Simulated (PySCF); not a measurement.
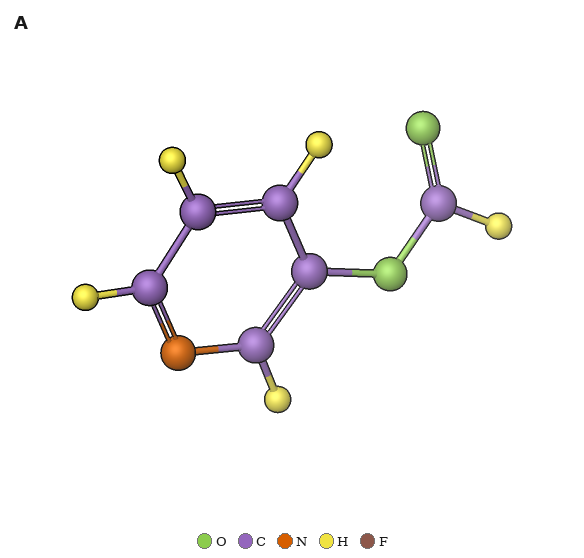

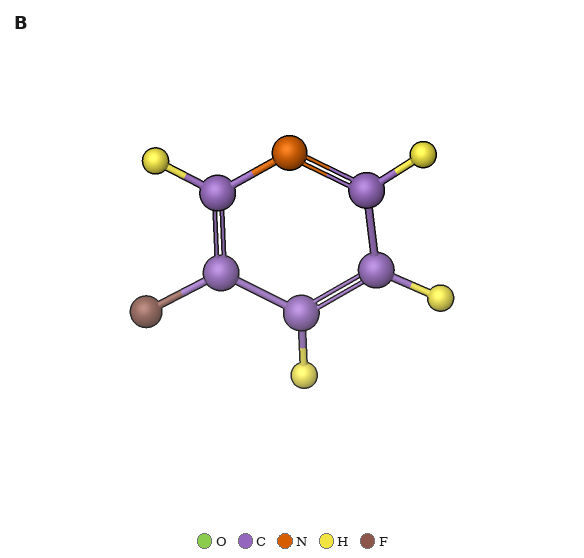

Two related species, optimised with GFN2-xTB; properties computed with PySCF 2.14.0. Both: charge 0, singlet.

> Identify both.

A is C6H5NO2 (O=COc1cccnc1), B is C5H4FN (Fc1cccnc1).

Compare them. With PBE0/pcSseg-1: dipole moment (D), HOMO–LUMO gap (eV), HOMO energy (Kohn–Sham orbital) (eV), shielding of N (ppm), Hirshfeld charge of N (e), IAO charge of N (e). With GFN2-xTB: mean N–C length (Å).

```tsv
quantity	A	B
dipole moment (D)	0.87	2.05
HOMO–LUMO gap (eV)	6.49	6.62
HOMO energy (Kohn–Sham orbital) (eV)	−7.64	−7.72
shielding of N (ppm)	−96.1	−101.5
Hirshfeld charge of N (e)	−0.16	−0.15
IAO charge of N (e)	−0.27	−0.26
mean N–C length (Å)	1.320	1.321
```

Each is one conformer, and no frequency run is at hand to confirm it as a minimum.

Of two timed runs behind this (PBE0/pcSseg-1 NMR shielding; inputs of 11 to 14 atoms), the shorter took 9.2 s of wall time and the longer 36 s, on one thread (processor not recorded).
